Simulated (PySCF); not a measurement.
## C$_{2}$H$_{9}$AlS: geometry relaxation

The run: geometry relaxation of C$_{2}$H$_{9}$AlS. Method and program: PBE0-D3(BJ)/def2-SVPD geometry optimisation, gas phase (PySCF 2.14.0).

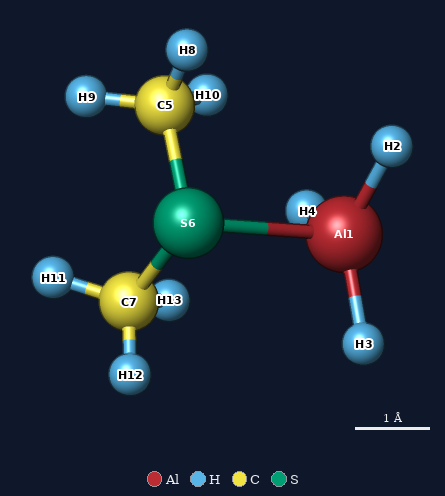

**Figure 1.** The input geometry (ball-and-stick view, seen at a tilt; atoms are numbered from 1 in the order of the input). Sticks mark near contacts. Bond lengths as drawn: Al–H 1.56 to 1.57 Å, Al–S 2.43 Å, C–H 1.08 to 1.13 Å and C–S 1.80 Å.

### The input
```
{"job": {"xc": "PBE0", "basis": "def2-SVPD", "d3": "d3bj", "grid": 2, "kind": "geom", "shake": 0.01}, "charge": 0, "multiplicity": 1, "parts": [{"atoms": "0-3", "charge": 0, "multiplicity": 1}, {"atoms": "4-12", "charge": 0, "multiplicity": 1}]}
Al     0.047373    -0.206046     0.095175
H      1.247515     0.711846     0.469639
H     -0.013877    -1.119124    -1.172483
H     -1.331802     0.212152     0.728714
C      0.330082    -0.883888     3.059164
S      0.614037    -1.974490     1.659199
C     -1.007913    -2.744519     1.503351
H      1.317912    -0.483529     3.360171
H     -0.103834    -1.442084     3.903955
H     -0.324531    -0.058002     2.784159
H     -1.309839    -3.171147     2.469594
H     -0.920787    -3.527100     0.766238
H     -1.773404    -1.990172     1.163324
```

The first line tells a small driver script what to run in PySCF; the rest is the geometry in Å.

Run on 1 CPU thread, shared host.

Launch command:
```bash
OMP_NUM_THREADS=1 python <driver script> task.json out
```

### Output
```
step   0  E = -721.62888746  max force = 0.016200
step   1  E = -721.63459603  max force = 0.006020
step   2  E = -721.63528670  max force = 0.003126
step   3  E = -721.63574304  max force = 0.000778
step   4  E = -721.63600628  max force = 0.001689
step   5  E = -721.63622507  max force = 0.002399
step   6  E = -721.63635165  max force = 0.001735
step   7  E = -721.63640911  max force = 0.000771
step   8  E = -721.63642930  max force = 0.000348
step   9  E = -721.63643629  max force = 0.000214
optimisation converged
```

### Trajectory as extended XYZ (Å, eV, eV/Å), 8 of the 10 frames kept, from step=0 to step=9
```
13
Properties=species:S:1:pos:R:3:forces:R:3 step=0 energy=-19636.52222
Al    0.0474   -0.2061    0.0952    0.1600  -0.1359  -0.1440
H     1.2475    0.7118    0.4696    0.5141   0.4573  -0.0406
H    -0.0139   -1.1191   -1.1725    0.0098  -0.1544  -0.5566
H    -1.3318    0.2122    0.7287   -0.4162   0.1001   0.1709
C     0.3301   -0.8839    3.0592    0.5054  -0.0603   0.7359
S     0.6140   -1.9745    1.6592   -0.1697   0.0495  -0.0368
C    -1.0079   -2.7445    1.5033   -0.8330   0.7917   0.2889
H     1.3179   -0.4835    3.3602   -0.3170  -0.1108  -0.0945
H    -0.1038   -1.4421    3.9040    0.0967  -0.0004  -0.0914
H    -0.3245   -0.0580    2.7842   -0.2169   0.2013  -0.0663
H    -1.3098   -3.1711    2.4696    0.0255  -0.0598  -0.0338
H    -0.9208   -3.5271    0.7662    0.0369  -0.4752  -0.4405
H    -1.7734   -1.9902    1.1633    0.6045  -0.6028   0.3089
13
Properties=species:S:1:pos:R:3:forces:R:3 step=1 energy=-19636.67756
Al    0.0943   -0.1688    0.0102    0.1074  -0.0484  -0.0582
H     1.3273    0.7893    0.3298    0.0869   0.0660  -0.0327
H     0.0474   -1.0465   -1.3209    0.0119  -0.0027  -0.0852
H    -1.3081    0.2389    0.6688   -0.0963   0.0289   0.0190
C     0.3091   -0.9003    3.1134    0.1121  -0.0416   0.0447
S     0.5735   -1.9387    1.6511   -0.3096   0.0674   0.1490
C    -1.0402   -2.7621    1.5498    0.1290  -0.0752   0.0566
H     1.2883   -0.5026    3.4047    0.0097   0.0226  -0.0003
H    -0.0965   -1.5052    3.9346    0.0419  -0.0548  -0.0161
H    -0.3701   -0.0720    2.8792   -0.0713   0.0124  -0.0210
H    -1.2893   -3.2048    2.5231    0.0570  -0.0398  -0.0105
H    -0.9503   -3.5538    0.7982   -0.0094  -0.0309  -0.0371
H    -1.8146   -2.0496    1.2482   -0.0693   0.0960  -0.0082
13
Properties=species:S:1:pos:R:3:forces:R:3 step=3 energy=-19636.70877
Al    0.1318   -0.1485   -0.0489    0.0173   0.0022   0.0122
H     1.3932    0.7963    0.2544   -0.0312  -0.0400   0.0006
H     0.1101   -1.0403   -1.3807    0.0040   0.0029   0.0393
H    -1.2907    0.3077    0.5609    0.0312  -0.0109  -0.0131
C     0.2869   -0.9125    3.1494   -0.0208  -0.0150  -0.0322
S     0.5248   -1.9004    1.6541   -0.0140   0.0259  -0.0018
C    -1.0596   -2.7663    1.5809   -0.0038   0.0301  -0.0209
H     1.2537   -0.4573    3.3959   -0.0134   0.0281  -0.0204
H    -0.0229   -1.5758    3.9675    0.0225   0.0147   0.0186
H    -0.4656   -0.1301    2.9773    0.0057  -0.0254   0.0129
H    -1.2322   -3.2779    2.5366   -0.0055  -0.0196  -0.0084
H    -0.9856   -3.5117    0.7792   -0.0152   0.0365  -0.0119
H    -1.8731   -2.0592    1.3636    0.0233  -0.0295   0.0251
13
Properties=species:S:1:pos:R:3:forces:R:3 step=4 energy=-19636.71593
Al    0.1512   -0.1477   -0.0650   -0.0329  -0.0023   0.0466
H     1.4233    0.7784    0.2434   -0.0212  -0.0243   0.0056
H     0.1381   -1.0587   -1.3826    0.0027  -0.0051   0.0255
H    -1.2744    0.3292    0.5216    0.0320   0.0023  -0.0197
C     0.2754   -0.9131    3.1597   -0.0402  -0.0049  -0.0269
S     0.5050   -1.8843    1.6556    0.0868  -0.0257  -0.0211
C    -1.0689   -2.7630    1.5874   -0.0265   0.0198  -0.0166
H     1.2255   -0.4072    3.3685   -0.0078   0.0264  -0.0196
H     0.0337   -1.5916    3.9882    0.0122   0.0184   0.0178
H    -0.5222   -0.1706    3.0182    0.0057  -0.0115   0.0115
H    -1.2071   -3.3262    2.5195   -0.0119  -0.0084  -0.0057
H    -1.0130   -3.4648    0.7460   -0.0083   0.0317  -0.0139
H    -1.8958   -2.0564    1.4297    0.0093  -0.0163   0.0165
13
Properties=species:S:1:pos:R:3:forces:R:3 step=5 energy=-19636.72189
Al    0.1684   -0.1543   -0.0687   -0.0500  -0.0068   0.0451
H     1.4517    0.7504    0.2469   -0.0039   0.0001   0.0054
H     0.1623   -1.0886   -1.3686   -0.0001  -0.0069   0.0041
H    -1.2571    0.3494    0.4900    0.0163   0.0121  -0.0142
C     0.2649   -0.9111    3.1660   -0.0371   0.0170  -0.0042
S     0.4920   -1.8759    1.6600    0.1234  -0.0637  -0.0157
C    -1.0772   -2.7589    1.5882   -0.0455   0.0099  -0.0129
H     1.1884   -0.3420    3.3272   -0.0038   0.0165  -0.0121
H     0.1024   -1.5915    4.0120    0.0046   0.0122   0.0074
H    -0.5812   -0.2195    3.0526    0.0013  -0.0039   0.0034
H    -1.1869   -3.3824    2.4851   -0.0078   0.0001  -0.0042
H    -1.0454   -3.4023    0.7004   -0.0026   0.0169  -0.0108
H    -1.9115   -2.0495    1.4990    0.0053  -0.0036   0.0089
13
Properties=species:S:1:pos:R:3:forces:R:3 step=6 energy=-19636.72533
Al    0.1762   -0.1647   -0.0600   -0.0277  -0.0047   0.0151
H     1.4658    0.7288    0.2585    0.0037   0.0118   0.0014
H     0.1714   -1.1126   -1.3500   -0.0027  -0.0018  -0.0075
H    -1.2468    0.3588    0.4814    0.0002   0.0090  -0.0006
C     0.2604   -0.9077    3.1666   -0.0253   0.0268   0.0086
S     0.4922   -1.8802    1.6665    0.0892  -0.0645   0.0025
C    -1.0808   -2.7565    1.5840   -0.0366   0.0066  -0.0066
H     1.1608   -0.2942    3.2933   -0.0007   0.0049  -0.0050
H     0.1486   -1.5778    4.0288    0.0021   0.0020  -0.0003
H    -0.6161   -0.2535    3.0639   -0.0038  -0.0020  -0.0034
H    -1.1817   -3.4198    2.4527   -0.0001   0.0007  -0.0023
H    -1.0664   -3.3558    0.6654    0.0012   0.0037  -0.0056
H    -1.9128   -2.0407    1.5392    0.0002   0.0075   0.0037
13
Properties=species:S:1:pos:R:3:forces:R:3 step=8 energy=-19636.72744
Al    0.1779   -0.1785   -0.0425    0.0126   0.0051  -0.0179
H     1.4666    0.7204    0.2688   -0.0012   0.0032  -0.0035
H     0.1633   -1.1226   -1.3362   -0.0026   0.0049  -0.0025
H    -1.2406    0.3481    0.5068   -0.0041  -0.0046   0.0090
C     0.2591   -0.9048    3.1616   -0.0024   0.0080   0.0014
S     0.5080   -1.8992    1.6763   -0.0032  -0.0140   0.0177
C    -1.0787   -2.7539    1.5770   -0.0011   0.0056  -0.0018
H     1.1457   -0.2682    3.2721   -0.0007  -0.0012   0.0018
H     0.1627   -1.5582    4.0381    0.0020  -0.0036  -0.0016
H    -0.6309   -0.2715    3.0455   -0.0018  -0.0019  -0.0028
H    -1.1912   -3.4340    2.4309    0.0032  -0.0020  -0.0003
H    -1.0731   -3.3310    0.6441   -0.0014  -0.0023   0.0008
H    -1.8979   -2.0227    1.5477    0.0006   0.0028  -0.0003
13
Properties=species:S:1:pos:R:3:forces:R:3 step=9 energy=-19636.72763
Al    0.1790   -0.1799   -0.0411    0.0095   0.0051  -0.0110
H     1.4661    0.7228    0.2662   -0.0018  -0.0006  -0.0023
H     0.1596   -1.1192   -1.3381   -0.0014   0.0027   0.0004
H    -1.2385    0.3415    0.5172   -0.0010  -0.0041   0.0047
C     0.2585   -0.9050    3.1608    0.0007  -0.0008  -0.0016
S     0.5116   -1.9031    1.6783   -0.0105  -0.0006   0.0102
C    -1.0776   -2.7531    1.5763    0.0042   0.0021  -0.0011
H     1.1447   -0.2684    3.2735   -0.0006  -0.0003   0.0011
H     0.1587   -1.5572    4.0379    0.0010  -0.0009  -0.0002
H    -0.6313   -0.2723    3.0394   -0.0001  -0.0008  -0.0003
H    -1.1937   -3.4319    2.4309    0.0007  -0.0010  -0.0003
H    -1.0724   -3.3316    0.6442   -0.0011  -0.0006   0.0008
H    -1.8939   -2.0187    1.5447    0.0004  -0.0002  -0.0003
```

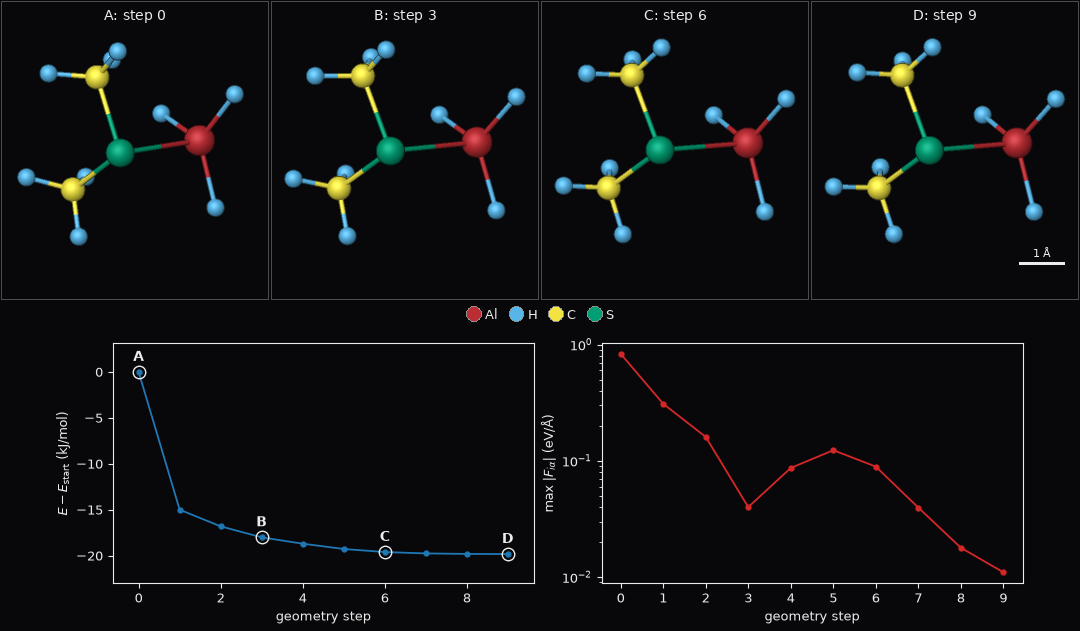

**Figure 2.** Frames of the relaxation (ball-and-stick view, seen at a tilt) above the curves, on which the letters mark them (steps are counted from 0).

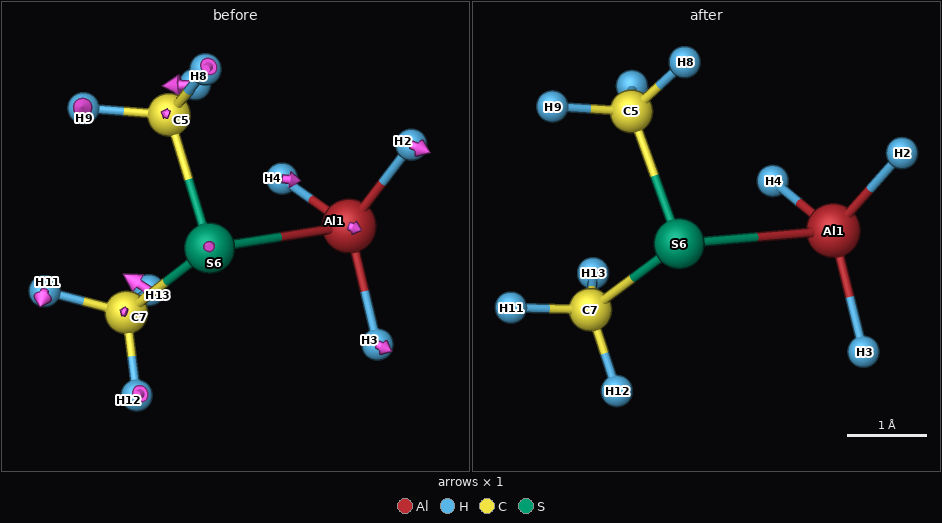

**Figure 3.** Before (left) and after (right) the relaxation, at one scale (ball-and-stick view, seen at a tilt). The pink arrows give the displacements, at true length. Over 9 geometry steps the energy falls by 19.8 kJ/mol. Largest force component: 0.83 eV/Å at the start, 0.011 eV/Å at the end. The largest move after the best rigid fit is that of H10, 0.45 Å. By element the largest moves are H 0.45 Å, Al 0.19 Å, S 0.13 Å, C 0.12 Å. Among the contacts that change: Al1–H2 1.557 → 1.602 Å, Al1–H4 1.574 → 1.610 Å, Al1–S6 2.428 → 2.457 Å, C7–H13 1.127 → 1.099 Å. Among the angles that change: Al1–S6–C5 91.3° → 99.7°, Al1–S6–C7 92.6° → 99.9°, H2–Al1–H3 124.7° → 119.7°. (Atoms are counted from 1 in the order of the input.)

### Summary

| quantity | value |
| --- | --- |
| outcome | converged |
| total energy | −721.636436 hartree |
| dipole moment | 4.70 D |
| point group | Cs |
| wall time | 1.7 min |
| peak memory | 0.78 GiB |

Hardware used: one thread of Arm Neoverse V1. The machine was shared with other jobs.
